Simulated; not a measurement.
# Si57Ge7 defect cell: levels of theory

Aim: for Si57Ge7 defect cell, compare levels of theory.

Method: DFT LDA, scalar-relativistic, plane waves, PAW, and further levels as typed in the inputs.

## 1. The system as given

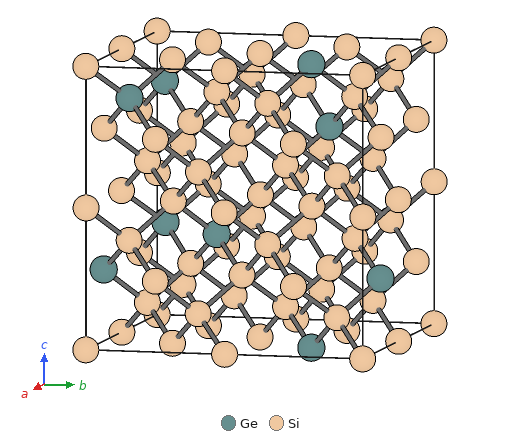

Start, viewed slightly off an axis; germanium teal, silicon light orange. Atoms on the faces are drawn again on the opposite ones.

Coordinates:

```
CELL_PARAMETERS angstrom
10.80400 0.00000 0.00000
0.00000 10.80400 0.00000
0.00000 0.00000 10.80400
ATOMIC_POSITIONS crystal
Ge 0.75041 0.99969 0.25225
Ge 0.87477 0.12510 0.87646
Ge 0.74916 0.74945 0.00017
Ge 0.37469 0.12390 0.87481
Ge 0.62467 0.37556 0.37346
Ge 0.37435 0.12607 0.37672
Ge 0.49860 0.75060 0.74909
Si 0.99921 0.99919 0.99961
Si 0.00092 0.25066 0.25005
Si 0.24966 0.00000 0.24990
Si 0.25073 0.24942 0.99999
Si 0.12491 0.12495 0.12523
Si 0.12518 0.37624 0.37492
Si 0.37645 0.37472 0.12456
Si 0.00009 0.00033 0.50025
Si 0.00120 0.25105 0.75046
Si 0.24969 0.99991 0.75131
Si 0.25020 0.24879 0.49936
Si 0.12447 0.12607 0.62490
Si 0.12709 0.37561 0.87512
Si 0.37460 0.37590 0.62478
Si 0.99924 0.50053 0.00001
Si 0.00110 0.74993 0.24735
Si 0.25073 0.49826 0.25142
Si 0.25169 0.74960 0.99892
Si 0.12371 0.62581 0.12481
Si 0.12445 0.87477 0.37693
Si 0.37532 0.62569 0.37572
Si 0.37594 0.87598 0.12434
Si 0.99980 0.49930 0.49934
Si 0.00106 0.74954 0.74993
Si 0.24936 0.49945 0.75073
Si 0.24959 0.74955 0.50046
Si 0.12546 0.62573 0.62516
Si 0.12338 0.87558 0.87546
Si 0.37594 0.62422 0.87733
Si 0.37386 0.87567 0.62504
Si 0.49955 0.00076 0.99974
Si 0.49784 0.24892 0.25042
Si 0.75207 0.24863 0.99998
Si 0.62634 0.12556 0.12465
Si 0.87368 0.12335 0.37431
Si 0.87466 0.37292 0.12343
Si 0.50028 0.99962 0.49930
Si 0.49962 0.24925 0.75086
Si 0.75152 0.00192 0.75066
Si 0.75069 0.25135 0.50161
Si 0.62636 0.12612 0.62441
Si 0.62352 0.37581 0.87491
Si 0.87495 0.37418 0.62380
Si 0.50130 0.50043 0.99901
Si 0.50036 0.75028 0.25048
Si 0.75207 0.49997 0.24882
Si 0.62503 0.62440 0.12551
Si 0.62519 0.87532 0.37448
Si 0.87538 0.62453 0.37548
Si 0.87472 0.87396 0.12546
Si 0.49935 0.50134 0.50041
Si 0.75043 0.50009 0.74995
Si 0.74779 0.75113 0.49925
Si 0.62589 0.62441 0.62487
Si 0.62479 0.87404 0.87484
Si 0.87544 0.62462 0.87383
Si 0.87447 0.87523 0.62606
```

## 2. Relaxing cell and atoms: Si57Ge7 defect cell, no spin

File input.yaml:

```yaml
crystal:
  lattice:
    - [10.804, 0.0, 0.0]
    - [0.0, 10.804, 0.0]
    - [0.0, 0.0, 10.804]
  atoms:
    - { symbol: Ge, position: [0.7504083927, -0.0003062478, 0.2522498808] }
    - { symbol: Ge, position: [0.8747666678, 0.125101453, 0.8764647178] }
    - { symbol: Ge, position: [0.7491584298, 0.7494523911, 0.0001736424] }
    - { symbol: Ge, position: [0.3746946779, 0.1238959972, 0.8748103698] }
    - { symbol: Ge, position: [0.624667874, 0.3755585631, 0.3734590998] }
    - { symbol: Ge, position: [0.3743519261, 0.1260657081, 0.3767191142] }
    - { symbol: Ge, position: [0.4986012777, 0.75059686, 0.7490923659] }
    - { symbol: Si, position: [-0.0007930888, -0.0008069967, -0.0003910662] }
    - { symbol: Si, position: [0.0009222879, 0.2506594051, 0.2500547429] }
    - { symbol: Si, position: [0.2496637256, 3.0441e-06, 0.2499019526] }
    - { symbol: Si, position: [0.2507340368, 0.249415428, -5.7339e-06] }
    - { symbol: Si, position: [0.1249064535, 0.1249515845, 0.1252306717] }
    - { symbol: Si, position: [0.1251829508, 0.3762355133, 0.3749195894] }
    - { symbol: Si, position: [0.3764453279, 0.3747169076, 0.1245578199] }
    - { symbol: Si, position: [9.32416e-05, 0.0003289878, 0.5002495487] }
    - { symbol: Si, position: [0.0011958195, 0.2510545566, 0.7504576457] }
    - { symbol: Si, position: [0.2496886928, -9.31269e-05, 0.7513082173] }
    - { symbol: Si, position: [0.2502047891, 0.2487867705, 0.4993617501] }
    - { symbol: Si, position: [0.1244654635, 0.1260664613, 0.6249008108] }
    - { symbol: Si, position: [0.1270919167, 0.3756077559, 0.8751155191] }
    - { symbol: Si, position: [0.3745967198, 0.3758998328, 0.6247772018] }
    - { symbol: Si, position: [-0.0007627948, 0.5005258541, 1.18089e-05] }
    - { symbol: Si, position: [0.0011005745, 0.7499318833, 0.2473531211] }
    - { symbol: Si, position: [0.2507306242, 0.4982619947, 0.2514242467] }
    - { symbol: Si, position: [0.2516858245, 0.749604747, -0.0010780284] }
    - { symbol: Si, position: [0.1237068919, 0.6258077144, 0.1248129228] }
    - { symbol: Si, position: [0.1244461681, 0.8747746948, 0.3769330939] }
    - { symbol: Si, position: [0.3753211027, 0.6256902323, 0.3757190926] }
    - { symbol: Si, position: [0.3759426334, 0.875982369, 0.1243424043] }
    - { symbol: Si, position: [-0.0001991742, 0.4992958531, 0.4993417593] }
    - { symbol: Si, position: [0.0010565603, 0.7495355835, 0.7499267388] }
    - { symbol: Si, position: [0.2493587316, 0.4994507564, 0.7507295797] }
    - { symbol: Si, position: [0.2495877175, 0.7495537577, 0.5004568286] }
    - { symbol: Si, position: [0.1254632426, 0.625733453, 0.6251580567] }
    - { symbol: Si, position: [0.1233767671, 0.8755833918, 0.8754612451] }
    - { symbol: Si, position: [0.375942371, 0.6242165229, 0.877333217] }
    - { symbol: Si, position: [0.3738593242, 0.8756728557, 0.6250425354] }
    - { symbol: Si, position: [0.4995491182, 0.0007553983, -0.000260487] }
    - { symbol: Si, position: [0.4978381879, 0.2489195868, 0.2504236006] }
    - { symbol: Si, position: [0.7520714232, 0.2486289715, -1.56843e-05] }
    - { symbol: Si, position: [0.6263427745, 0.1255617089, 0.1246523317] }
    - { symbol: Si, position: [0.8736838906, 0.1233513964, 0.374307751] }
    - { symbol: Si, position: [0.8746590064, 0.3729182542, 0.123432363] }
    - { symbol: Si, position: [0.5002810519, -0.0003785564, 0.4993013415] }
    - { symbol: Si, position: [0.4996228071, 0.2492478482, 0.7508584933] }
    - { symbol: Si, position: [0.7515179138, 0.0019193035, 0.7506569769] }
    - { symbol: Si, position: [0.7506915518, 0.2513542165, 0.5016090789] }
    - { symbol: Si, position: [0.6263561689, 0.1261220691, 0.6244125764] }
    - { symbol: Si, position: [0.6235193461, 0.3758118778, 0.8749131503] }
    - { symbol: Si, position: [0.8749484718, 0.3741767672, 0.6237958613] }
    - { symbol: Si, position: [0.5012978218, 0.5004304896, -0.0009857762] }
    - { symbol: Si, position: [0.5003613667, 0.7502828584, 0.2504830151] }
    - { symbol: Si, position: [0.7520670778, 0.4999678803, 0.2488156024] }
    - { symbol: Si, position: [0.6250338233, 0.6244017433, 0.1255077451] }
    - { symbol: Si, position: [0.6251948745, 0.8753207162, 0.374475147] }
    - { symbol: Si, position: [0.8753828941, 0.6245277156, 0.3754787665] }
    - { symbol: Si, position: [0.8747213947, 0.8739648219, 0.125461425] }
    - { symbol: Si, position: [0.4993464514, 0.501336432, 0.5004099928] }
    - { symbol: Si, position: [0.7504329001, 0.500093803, 0.7499450648] }
    - { symbol: Si, position: [0.7477909129, 0.7511312204, 0.4992466568] }
    - { symbol: Si, position: [0.6258850998, 0.6244090054, 0.6248675246] }
    - { symbol: Si, position: [0.6247924937, 0.8740387863, 0.874841069] }
    - { symbol: Si, position: [0.875440898, 0.6246166436, 0.8738299858] }
    - { symbol: Si, position: [0.8744694414, 0.8752312267, 0.6260618309] }
scf:
  occupations: { method: gaussian, width: 0.1 }
output:
  forces: true
  stress: false
  eigenvalues: true
hamiltonian:
  xc: lda
relax:
  f_tol: 0.01
  max_steps: 80
  cell: { stress_tol: 0.05, fix: [shape] }
kpoints:
  mp_grid: { grid: [2, 2, 2], shift: [0.5, 0.5, 0.5] }
```

Started as:

```
$ dft run input.yaml --threads 8 --pin off --max-ram 20480MiB --backend cpu --events-out ev --progress --plain --runs-dir out
```

Standard output:

```text
Warning: RAYON_NUM_THREADS=8 ignored (pool sized by the plan → 8); use --threads N
Engine: dft, x86_64-unknown-linux-gnu
Pseudopotentials: kind: paw
Pseudopotential: Ge, paw, valence charge 14, recommended cutoff 420 eV (normal), Ge.paw
Pseudopotential: Si, paw, valence charge 4, recommended cutoff 420 eV (normal), Si.paw
Functional definition: SPW92
  exchange = slater_x
  correlation = pw_c
Crystal: 64 atoms, lattice volume = 1261.112 Å³
Basis set: ecut = 420 eV, 24573 PW (Γ)
Bands: 227, of which v1, the nominal top of the filled ones, is band 163 counted from 1 (162 counted from 0)
Symmetry: 1 space group operations
Space group: P1 (ITA 1), of the structure as read, at distance tolerance 1.1e-4 Å
k-points: 4 of 8 (time reversal used)
Non-local potential: Ge, projectors of the file, l = 0: 2, l = 1: 2, l = 2: 3, l = 3: 1
Non-local potential: Si, projectors of the file, l = 0: 2, l = 1: 2, l = 2: 2
PAW form: soft (Blöchl's): semilocal exchange-correlation on the pseudo side does not see the compensation charge
PAW frozen core: Ge, regenerated for the run's functional, and the local potential with it (the file was generated under x = pbe(κ = 0.804, μ = 0.2195149727645171), c = pbe(β = 0.06672455060314922))
PAW frozen core: Si, regenerated for the run's functional, and the local potential with it (the file was generated under x = pbe(κ = 0.804, μ = 0.2195149727645171), c = pbe(β = 0.06672455060314922))
PAW one-centre angular grid: Ge, 590 points (default); XC on 64 Gauss nodes
PAW one-centre angular grid: Si, 110 points (default); XC on 64 Gauss nodes
Initial density: superposition of atomic densities (neutral atoms: chi_scale 0, normalization atom), corrected by the library's trained network
Initial wavefunctions: pseudopotential atomic-orbital guess
Functional: x = slater, c = lda
SCF iter   1: F=—  HF=-64202.409509 eV  |F-HF|=—  |Δ(HF+E_count)|=         —  Δρ=4.29e-3  dr2=1.78e-1  ethr=1.77e-3  ⟨swp⟩=8.2  Hψ=4603  notcnv=0  defer=2
preconditioner: auto → Resta (q_TF=auto, 2.178 Å⁻¹)  ε∞=5.4  [insulator: Δε(μ)=1.019 eV  Ē_g=7.958 eV  σ=0.100 eV  W_gap=1.00  n_scr=250 (ndim 8)  ℏωp=16.7 eV  f_vac=0.000  D(μ)=0.00/eV (n_scr^D=0)  ε∞_Penn≈5.4]
SCF iter   2: F=—  HF=-64202.372662 eV  |F-HF|=—  |Δ(HF+E_count)|=   3.68e-2  Δρ=2.47e-3  dr2=4.66e-2  ethr=5.45e-5  ⟨swp⟩=1.0  Hψ=1048  notcnv=0  defer=2
SCF iter   3: F=—  HF=-64202.363760 eV  |F-HF|=—  |Δ(HF+E_count)|=   8.90e-3  Δρ=5.88e-4  dr2=4.45e-3  ethr=1.43e-5  ⟨swp⟩=3.0  Hψ=1328  notcnv=0  defer=2
SCF iter   4: F=—  HF=-64202.360486 eV  |F-HF|=—  |Δ(HF+E_count)|=   3.27e-3  Δρ=1.58e-4  dr2=2.49e-4  ethr=1.36e-6  ⟨swp⟩=2.0  Hψ=1328  notcnv=0  defer=2
SCF iter   5: F=—  HF=-64202.360446 eV  |F-HF|=—  |Δ(HF+E_count)|=   3.98e-5  Δρ=3.93e-5  dr2=2.46e-5  ethr=7.64e-8  ⟨swp⟩=2.0  Hψ=816  notcnv=0  defer=2
SCF iter   6: F=—  HF=-64202.359539 eV  |F-HF|=—  |Δ(HF+E_count)|=   9.07e-4  Δρ=7.85e-6  dr2=9.62e-7  ethr=7.54e-9  ⟨swp⟩=2.5  Hψ=1188  notcnv=0  defer=2
SCF iter   7: F=—  HF=-64202.359540 eV  |F-HF|=—  |Δ(HF+E_count)|=   3.27e-7  Δρ=2.82e-6  dr2=8.76e-8  ethr=3.07e-11  ⟨swp⟩=11.8  Hψ=4921  notcnv=0
SCF iter   8: F=-64202.359540 eV  HF=-64202.359540 eV  |F-HF|=1.53e-8  |Δ(HF+E_count)|=   8.12e-8  Δρ=8.37e-7  dr2=7.93e-9  ethr=2.69e-11  ⟨swp⟩=4.0  Hψ=2880  notcnv=0
SCF 1 converged in 8 iterations: F = -64202.359540 eV  dr2 = 7.93e-9
relax step   1: F+E_penalty+E_count = -64202.35953968 eV  Δ(F+E_penalty+E_count) = +0.000e0 eV  max|allowed force component| = 7.100e-1 eV/Å  Δτ_max = 0.0000 Å  P = +1.112 GPa  Ω = 1261.112 Å³  fix = [alpha, beta, gamma, b/a, c/a]  reactions: b/a +0.000, c/a +0.000 GPa; alpha -0.086, beta +0.039, gamma +0.009 GPa/rad  (8 SCF iters, dr2 threshold 1.00e-7 eV, accepted)
[... 13 lines left out ...]
[... 118 lines left out ...]
    - { symbol: Si, position: [0.12484049673876751, 0.37575167996237135, 0.37514086876049907] }
    - { symbol: Si, position: [0.3739831264648945, 0.37571660550972924, 0.12480051810203739] }
    - { symbol: Si, position: [0.0004814727583761312, -0.0001576089126748475, 0.5003133060672311] }
    - { symbol: Si, position: [0.0017906373610220752, 0.25165735000186323, 0.7488826264669526] }
    - { symbol: Si, position: [0.2478731224785893, -0.0011701952819704185, 0.7483312102627528] }
    - { symbol: Si, position: [0.24866040679280935, 0.2518150870702431, 0.501455515027012] }
    - { symbol: Si, position: [0.12465814914455942, 0.125330062254464, 0.6248059377670644] }
    - { symbol: Si, position: [0.1250356893062625, 0.3754665296943138, 0.8750624714072383] }
    - { symbol: Si, position: [0.3746990944647146, 0.3759951992594298, 0.6254797249138343] }
    - { symbol: Si, position: [0.0004929717151826863, 0.4997966884895704, -0.0002102039909569601] }
    - { symbol: Si, position: [0.0010588128585213845, 0.7493181882498048, 0.25065393631420996] }
    - { symbol: Si, position: [0.2499873112538097, 0.5002192404362461, 0.25040402853427957] }
    - { symbol: Si, position: [0.2498563435191553, 0.749452351277743, 0.00029593583278286154] }
    - { symbol: Si, position: [0.12511668422216587, 0.6246994834637821, 0.12524243588748005] }
    - { symbol: Si, position: [0.12460663861671659, 0.8746817850714194, 0.37496021662936535] }
    - { symbol: Si, position: [0.37415818109277627, 0.6252269174111337, 0.3753684170610062] }
    - { symbol: Si, position: [0.37512535881331976, 0.8739887442690917, 0.12505595863807506] }
    - { symbol: Si, position: [-4.133861149680426e-5, 0.5005061952402039, 0.4998106705959955] }
    - { symbol: Si, position: [0.00026938678784535665, 0.7496804569570445, 0.7494660633863217] }
    - { symbol: Si, position: [0.24966822278622056, 0.5000875442352913, 0.7505385731078219] }
    - { symbol: Si, position: [0.24928134908738553, 0.7500682054946411, 0.4993271099006973] }
    - { symbol: Si, position: [0.1252915623909078, 0.6250437453952188, 0.6247983910156728] }
    - { symbol: Si, position: [0.1253014845851992, 0.8739334547387504, 0.8747312159584204] }
    - { symbol: Si, position: [0.3733416833186184, 0.6233489332137878, 0.8768442390383223] }
    - { symbol: Si, position: [0.3728011037251921, 0.8758256172570944, 0.6233289927513976] }
    - { symbol: Si, position: [0.5008173144223824, -0.000911669395370376, 0.0014485385371348918] }
    - { symbol: Si, position: [0.49925407754089274, 0.2504962873106306, 0.2468629086768793] }
    - { symbol: Si, position: [0.7485753430612241, 0.25230224706902893, 0.0009938262480307825] }
    - { symbol: Si, position: [0.6238598765883007, 0.1265568400632721, 0.12355106324684761] }
    - { symbol: Si, position: [0.8773143175066906, 0.12651211252425956, 0.37702680074358264] }
    - { symbol: Si, position: [0.8754529963845674, 0.37555077277102583, 0.1250328827074368] }
    - { symbol: Si, position: [0.5009991820295271, -0.0013002795229716828, 0.5014958908309126] }
    - { symbol: Si, position: [0.5017382071440032, 0.25175939294962996, 0.748305238615853] }
    - { symbol: Si, position: [0.7491298374103327, -0.001045640662114886, 0.7484463733474875] }
    - { symbol: Si, position: [0.7521392476521986, 0.24870927528824952, 0.5019326030910632] }
    - { symbol: Si, position: [0.6255504269955381, 0.12474183357178904, 0.6248514773708189] }
    - { symbol: Si, position: [0.6250260142387885, 0.37618089386073167, 0.8747431392178121] }
    - { symbol: Si, position: [0.8759165256103942, 0.3752019000398708, 0.6249955427832264] }
    - { symbol: Si, position: [0.49939390897267066, 0.4996348988940584, 0.0003242842443511988] }
    - { symbol: Si, position: [0.49921808795992434, 0.7492590102263011, 0.2508134786066577] }
    - { symbol: Si, position: [0.7519583920180983, 0.5017471302474394, 0.24895231510511273] }
    - { symbol: Si, position: [0.623501315210158, 0.6238415306604399, 0.1263296707267685] }
    - { symbol: Si, position: [0.6237978526930641, 0.8727866988991703, 0.37679786526833936] }
    - { symbol: Si, position: [0.8757342631014529, 0.6254549653424626, 0.3747685561131034] }
    - { symbol: Si, position: [0.8787950901033209, 0.8746022960944884, 0.1257550333295387] }
    - { symbol: Si, position: [0.4984679777354295, 0.5014765078083334, 0.5010658700390892] }
    - { symbol: Si, position: [0.7508327830037395, 0.49929790143316155, 0.7495356840312536] }
    - { symbol: Si, position: [0.7506249513464256, 0.7490360696430262, 0.4998241796967869] }
    - { symbol: Si, position: [0.6267013585030861, 0.6234950417033912, 0.6240500871991228] }
    - { symbol: Si, position: [0.6250941983284989, 0.8774904060594911, 0.8750588154745146] }
    - { symbol: Si, position: [0.8768834248709831, 0.6230829870979444, 0.8730251046062496] }
    - { symbol: Si, position: [0.8750063149631914, 0.8744457405540422, 0.6245822832296853] }
```

It took 2 min on 8 threads of Intel Xeon Platinum 8259CL at 2.50GHz (Skylake/Cascade Lake), shared host; peak memory 5 GiB.

The steps of the relaxation:

| step | E - E(step 1) (eV/cell) | largest force component (eV/Å) | pressure (GPa) | volume (Å³) |
| --- | --- | --- | --- | --- |
| 1 | 0.0000 | 0.7100 | 1.11 | 1261.11 |
| 2 | -0.3309 | 0.2109 | 0.21 | 1272.34 |
| 3 | -0.3530 | 0.0047 | 0.00 | 1275.13 |
| 4 | -0.3576 | 0.0047 | 0.00 | 1275.13 |

Step 1 is the start. Step 4 repeats the geometry before it on a plane-wave basis chosen anew for that cell, so its energy need not be comparable with the rows above.

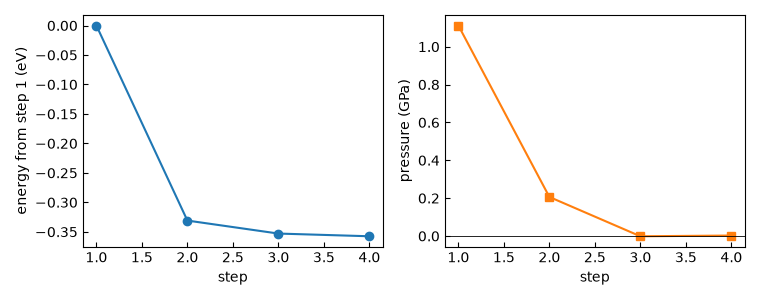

Energy and pressure along the relaxation.

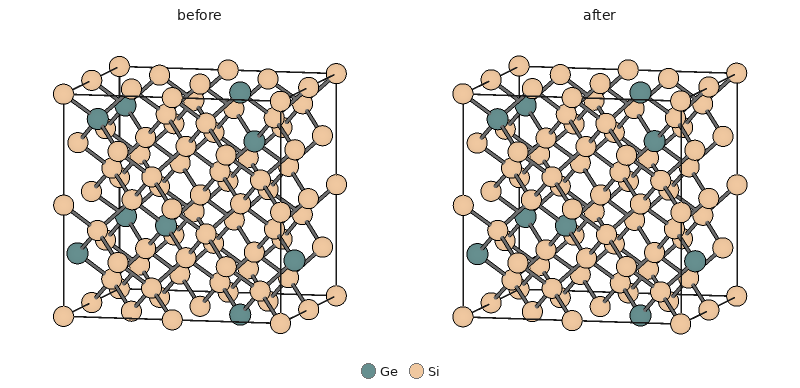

The structure before (left) and after (right) the relaxation, drawn at the same scale. The change is too small to see at this scale.

|  | before | after | change |
| --- | --- | --- | --- |
| a (Å) | 10.804 | 10.844 | +0.4 % |
| b (Å) | 10.804 | 10.844 | +0.4 % |
| c (Å) | 10.804 | 10.844 | +0.4 % |
| volume (Å³/atom) | 19.70 | 19.92 | +1.1 % |
| shortest distance (Å) | 2.302 | 2.328 | +1.1 % |
| space group (0.01 Å) | P1 | P1 | same |

[end of part 1 of 4]
